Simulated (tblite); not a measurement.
**C$_{2}$H$_{4}$F$_{2}$Ge: geometry relaxation**

The run: geometry relaxation of C$_{2}$H$_{4}$F$_{2}$Ge, SMILES C=[CH][GeH]([F])[F]. Method and program: GFN2-xTB geometry optimisation, gas phase (tblite 0.8.0).

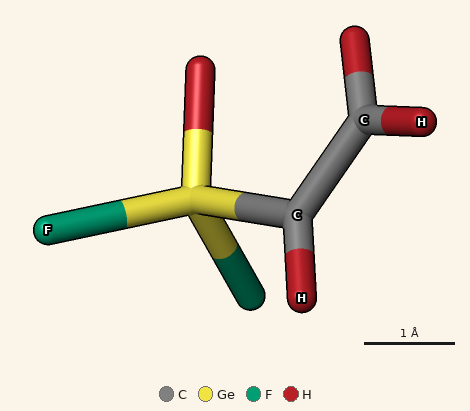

**Figure 1.** The input geometry (stick view, seen at a tilt). Sticks mark near contacts. Bond lengths as drawn: C–C 1.35 Å, C–Ge 1.90 Å, C–H 1.06 to 1.10 Å, F–Ge 1.75 to 1.76 Å and Ge–H 1.55 Å.

**The input**
```
{"job": {"kind": "relax", "xc": "GFN2-xTB", "basis": "xTB"}, "charge": 0, "multiplicity": 1}
C      1.554200     0.015000     0.081700
C      0.396500    -0.651600     0.264400
Ge    -1.213200     0.268100    -0.164200
F     -1.923000    -0.568200    -1.521700
F     -2.233400     0.297400     1.270900
H      1.483600     1.020500    -0.303200
H      2.487400    -0.428900     0.301700
H      0.404000    -1.676000     0.666200
H     -0.942600     1.729600    -0.621100
```

The first line tells a small driver script what to run in tblite; the rest is the geometry in Å.

Machine: 1 CPU thread, shared host.

Run as:
```bash
OMP_NUM_THREADS=1 python <driver script> task.json out
```

**Output**
```
step      E/eV     max force
  0    -482.94246    1.990
  1    -482.98935    1.488
  2    -483.01291    0.369
  3    -483.02712    0.375
  4    -483.06233    0.603
  5    -483.08569    0.684
  6    -483.11854    0.489
  7    -483.12986    0.298
  8    -483.13762    0.243
  9    -483.14299    0.252
 10    -483.14860    0.234
 11    -483.15237    0.193
 12    -483.15499    0.207
 13    -483.15774    0.191
 14    -483.16139    0.243
 15    -483.16545    0.215
 16    -483.16867    0.168
 17    -483.17060    0.156
 18    -483.17210    0.145
 19    -483.17380    0.161
 20    -483.17549    0.116
 21    -483.17717    0.140
 22    -483.17916    0.146
 23    -483.18165    0.189
 24    -483.18438    0.215
 25    -483.18671    0.161
 26    -483.18815    0.113
 27    -483.18896    0.090
 28    -483.18969    0.108
 29    -483.19040    0.106
 30    -483.19088    0.073
 31    -483.19114    0.041
 32    -483.19128    0.032
 33    -483.19139    0.035
 34    -483.19150    0.036
 35    -483.19159    0.028
 36    -483.19164    0.018
 37    -483.19166    0.013
 38    -483.19167    0.017
 39    -483.19169    0.018
 40    -483.19170    0.013
 41    -483.19171    0.005
```

**Trajectory as extended XYZ (Å, eV, eV/Å), 12 of the 42 frames kept, from step=0 to step=41**
```
9
Properties=species:S:1:pos:R:3:forces:R:3 step=0 energy=-482.94246
C     1.5542    0.0150    0.0817   -1.9130  -0.5430   0.0860
C     0.3965   -0.6516    0.2644    1.8100  -0.3010   0.3230
Ge   -1.2132    0.2681   -0.1642   -0.0030   0.7960  -0.1360
F    -1.9230   -0.5682   -1.5217   -0.3570   0.0500   0.1170
F    -2.2334    0.2974    1.2709   -0.1630  -0.0440  -0.3520
H     1.4836    1.0205   -0.3032    0.3850   0.0180   0.0110
H     2.4874   -0.4289    0.3017    0.6930  -0.1130   0.0740
H     0.4040   -1.6760    0.6662   -0.0490   0.5490  -0.2480
H    -0.9426    1.7296   -0.6211   -0.4030  -0.4120   0.1250
9
Properties=species:S:1:pos:R:3:forces:R:3 step=4 energy=-483.06233
C     1.5576   -0.0010    0.0876   -0.5290  -0.0760   0.0220
C     0.4231   -0.6655    0.2839    0.5400   0.2610  -0.0660
Ge   -1.1856    0.3045   -0.1669   -0.1950  -0.5190   0.0300
F    -1.9710   -0.5522   -1.4976   -0.1110   0.1970   0.2880
F    -2.2599    0.2952    1.2206   -0.0950   0.0070  -0.2760
H     1.5244    1.0096   -0.2972    0.1550  -0.0390   0.0280
H     2.5166   -0.4138    0.2959    0.4360  -0.1830   0.0740
H     0.4046   -1.6748    0.6621   -0.0140  -0.0240   0.0190
H    -0.9962    1.7040   -0.6135   -0.1870   0.3780  -0.1190
9
Properties=species:S:1:pos:R:3:forces:R:3 step=7 energy=-483.12986
C     1.5940   -0.0180    0.0986    0.2720   0.1180  -0.0090
C     0.4605   -0.6650    0.3011    0.0910  -0.0910  -0.0870
Ge   -1.1641    0.2929   -0.1676   -0.2150  -0.0300  -0.0950
F    -2.0518   -0.5095   -1.4325   -0.0320  -0.0500   0.0460
F    -2.3119    0.2918    1.1235   -0.1460  -0.0610   0.1040
H     1.5935    0.9912   -0.2860   -0.0460   0.0570  -0.0030
H     2.5787   -0.4054    0.2913    0.0220  -0.2790   0.1010
H     0.4073   -1.6857    0.6638    0.0600   0.1640  -0.0010
H    -1.0924    1.7137   -0.6174   -0.0070   0.1700  -0.0560
9
Properties=species:S:1:pos:R:3:forces:R:3 step=11 energy=-483.15237
C     1.6303   -0.0152    0.1018   -0.1160  -0.0590  -0.0180
C     0.4863   -0.6559    0.2823   -0.0720   0.1450  -0.0400
Ge   -1.1800    0.2953   -0.1747    0.0440   0.0750   0.0610
F    -2.0849   -0.5142   -1.4149   -0.0180  -0.0720  -0.0180
F    -2.3499    0.2781    1.1155    0.0370  -0.0510  -0.0090
H     1.6124    0.9952   -0.2827    0.1890  -0.0330   0.0250
H     2.5977   -0.4489    0.3079   -0.0760  -0.0030   0.0200
H     0.4213   -1.6658    0.6655    0.0400   0.0590  -0.0360
H    -1.1197    1.7373   -0.6258   -0.0280  -0.0620   0.0150
9
Properties=species:S:1:pos:R:3:forces:R:3 step=15 energy=-483.16545
C     1.6389   -0.0183    0.0971    0.0730   0.1180  -0.0030
C     0.4777   -0.6238    0.2653    0.0170  -0.0840   0.0860
Ge   -1.1900    0.3108   -0.1712   -0.1290  -0.1250  -0.1190
F    -2.1054   -0.5341   -1.4011    0.1210   0.0470   0.0980
F    -2.3634    0.2536    1.1096    0.0660  -0.0160   0.0280
H     1.6815    0.9925   -0.2757    0.0880   0.0560  -0.0410
H     2.5858   -0.4832    0.3253   -0.0450  -0.0470   0.0010
H     0.4366   -1.6322    0.6540   -0.1370  -0.0120  -0.0340
H    -1.1482    1.7407   -0.6285   -0.0540   0.0630  -0.0160
9
Properties=species:S:1:pos:R:3:forces:R:3 step=19 energy=-483.17380
C     1.6480   -0.0086    0.0969   -0.0170  -0.0580   0.0380
C     0.4771   -0.6018    0.2620    0.0130   0.0680  -0.0360
Ge   -1.2043    0.3110   -0.1816    0.1160   0.0820   0.0750
F    -2.1018   -0.5480   -1.3853   -0.0170  -0.0670  -0.0810
F    -2.3591    0.2330    1.1149    0.0500  -0.0090   0.0190
H     1.7414    0.9996   -0.2782   -0.0410  -0.0310   0.0070
H     2.5698   -0.5140    0.3373    0.0540  -0.0020  -0.0020
H     0.4207   -1.6140    0.6411   -0.0740   0.0210  -0.0110
H    -1.1783    1.7489   -0.6321   -0.0840  -0.0040  -0.0090
9
Properties=species:S:1:pos:R:3:forces:R:3 step=22 energy=-483.17916
C     1.6596   -0.0063    0.1041   -0.0020  -0.0790  -0.0300
C     0.4803   -0.5845    0.2596   -0.0380  -0.0070  -0.0300
Ge   -1.1967    0.3234   -0.1832   -0.1070  -0.0190  -0.0160
F    -2.0963   -0.5654   -1.3849    0.0850   0.0290   0.0370
F    -2.3439    0.2185    1.1230    0.0810   0.0040  -0.0110
H     1.7722    0.9993   -0.2800   -0.0530  -0.1120   0.0780
H     2.5694   -0.5339    0.3433    0.0680   0.0330   0.0080
H     0.3876   -1.6003    0.6295    0.0410   0.0930  -0.0070
H    -1.2186    1.7551   -0.6365   -0.0750   0.0570  -0.0290
9
Properties=species:S:1:pos:R:3:forces:R:3 step=26 energy=-483.18815
C     1.6811   -0.0226    0.1096   -0.0100   0.0050  -0.0320
C     0.4767   -0.5486    0.2441   -0.0010  -0.0490  -0.0130
Ge   -1.2038    0.3497   -0.1942    0.0310   0.0530  -0.0650
F    -2.0675   -0.5934   -1.3759    0.0320   0.0260   0.0100
F    -2.3004    0.1898    1.1404   -0.0100   0.0090   0.0400
H     1.8237    0.9775   -0.2655    0.0160   0.0460   0.0080
H     2.5796   -0.5678    0.3587   -0.0460  -0.0180   0.0120
H     0.3390   -1.5570    0.6091    0.0520  -0.0840   0.0550
H    -1.3149    1.7785   -0.6516   -0.0620   0.0110  -0.0140
9
Properties=species:S:1:pos:R:3:forces:R:3 step=30 energy=-483.19088
C     1.6814   -0.0269    0.1059   -0.0050   0.0120   0.0220
C     0.4765   -0.5531    0.2397    0.0120   0.0020   0.0030
Ge   -1.1988    0.3618   -0.2017   -0.0010  -0.0320   0.0660
F    -2.0545   -0.5929   -1.3750   -0.0080   0.0040  -0.0330
F    -2.2879    0.1888    1.1474    0.0310   0.0250  -0.0250
H     1.8313    0.9771   -0.2597   -0.0090  -0.0140  -0.0070
H     2.5759   -0.5745    0.3626   -0.0220  -0.0200   0.0000
H     0.3387   -1.5614    0.6142    0.0270   0.0230  -0.0170
H    -1.3490    1.7871   -0.6586   -0.0240   0.0000  -0.0080
9
Properties=species:S:1:pos:R:3:forces:R:3 step=34 energy=-483.19150
C     1.6825   -0.0262    0.1081    0.0030  -0.0050   0.0020
C     0.4768   -0.5500    0.2383   -0.0040   0.0130   0.0080
Ge   -1.1993    0.3629   -0.1991    0.0050   0.0090  -0.0340
F    -2.0508   -0.5933   -1.3783    0.0010   0.0120  -0.0040
F    -2.2808    0.1901    1.1494   -0.0160   0.0090   0.0250
H     1.8369    0.9756   -0.2595    0.0030   0.0050  -0.0020
H     2.5709   -0.5826    0.3650    0.0110  -0.0030   0.0020
H     0.3413   -1.5579    0.6118    0.0040  -0.0100  -0.0030
H    -1.3638    1.7874   -0.6610   -0.0070  -0.0290   0.0080
9
Properties=species:S:1:pos:R:3:forces:R:3 step=37 energy=-483.19166
C     1.6838   -0.0264    0.1094   -0.0010  -0.0030  -0.0080
C     0.4773   -0.5485    0.2394    0.0020  -0.0030  -0.0020
Ge   -1.1990    0.3633   -0.2007   -0.0010  -0.0060   0.0090
F    -2.0501   -0.5914   -1.3796   -0.0040  -0.0030  -0.0120
F    -2.2799    0.1921    1.1509   -0.0030   0.0060   0.0070
H     1.8391    0.9749   -0.2595    0.0080   0.0010   0.0050
H     2.5712   -0.5851    0.3657    0.0060   0.0060   0.0020
H     0.3423   -1.5576    0.6105   -0.0040   0.0000   0.0010
H    -1.3711    1.7847   -0.6613   -0.0010   0.0010  -0.0030
9
Properties=species:S:1:pos:R:3:forces:R:3 step=41 energy=-483.19171
C     1.6841   -0.0269    0.1086    0.0020   0.0020   0.0040
C     0.4777   -0.5490    0.2394    0.0000  -0.0030  -0.0040
Ge   -1.1996    0.3622   -0.2000   -0.0050   0.0000  -0.0010
F    -2.0507   -0.5907   -1.3821    0.0010   0.0010   0.0020
F    -2.2807    0.1943    1.1527    0.0010   0.0010   0.0000
H     1.8400    0.9750   -0.2586    0.0010  -0.0010   0.0010
H     2.5723   -0.5842    0.3658   -0.0010   0.0010  -0.0020
H     0.3425   -1.5581    0.6105    0.0000  -0.0010   0.0000
H    -1.3722    1.7836   -0.6615    0.0000  -0.0010   0.0000
```

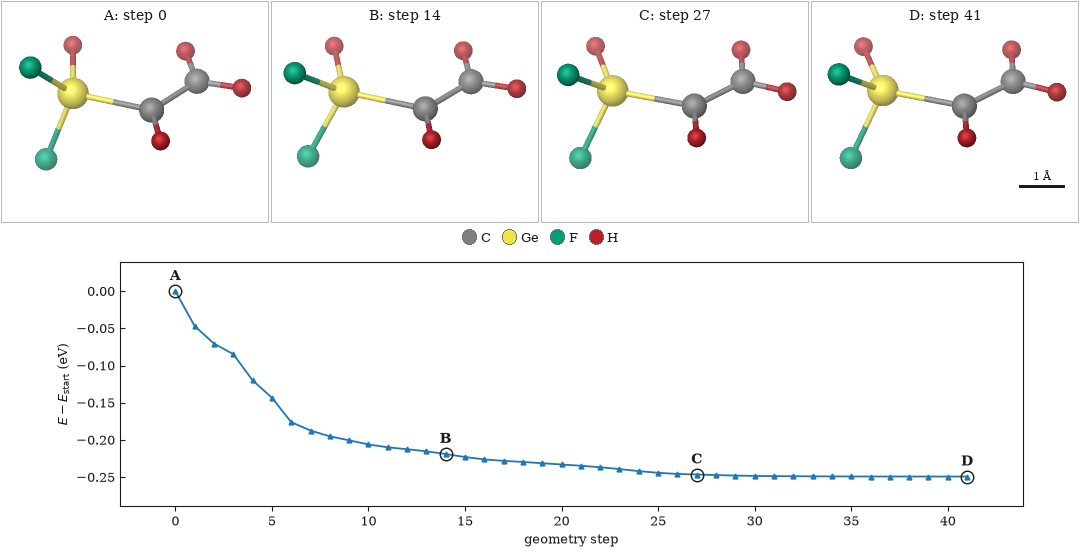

**Figure 2.** Frames of the relaxation (ball-and-stick view, seen at a tilt) above the curves, on which the letters mark them (steps are counted from 0).

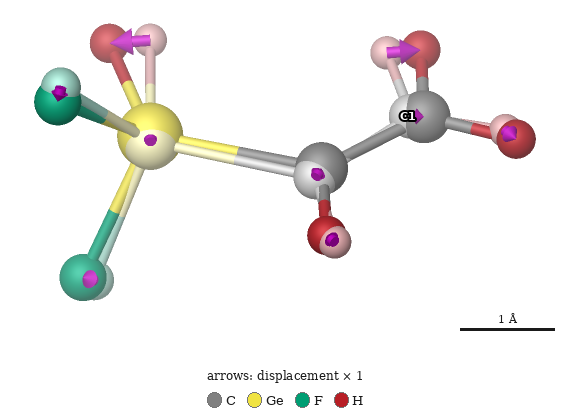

**Figure 3.** Start (faint) and end (solid) with the displacements as pink arrows, at true length (ball-and-stick view, seen at a tilt). The two geometries are laid on each other by the best rigid fit. H9 moves most after the best rigid fit: 0.44 Å. By element the largest moves are H 0.44 Å, F 0.19 Å, C 0.14 Å, Ge 0.10 Å. Distances before and after: C2–Ge3 1.903 → 1.959 Å, Ge3–H9 1.555 → 1.504 Å, C1–C2 1.348 → 1.321 Å, C1–H7 1.057 → 1.080 Å. Among the angles that change: C2–Ge3–H9 111.9° → 127.3°, F4–Ge3–F5 114.0° → 99.9°, Ge3–C2–H8 122.5° → 113.8°. Over 41 geometry steps the energy falls by 0.249 eV. The largest force component goes from 1.9 to 0.005 eV/Å. (Atoms are counted from 1 in the order of the input.)

**Results in brief**

| quantity | value |
| --- | --- |
| outcome | converged |
| total energy | −483.1917 eV |
| peak memory | 0.18 GiB |

Timing: the GFN2-xTB geometry optimisation behind this (9 atoms in its input) took 0.25 s of wall time on one thread of Arm Neoverse N1. The machine was shared with other jobs.
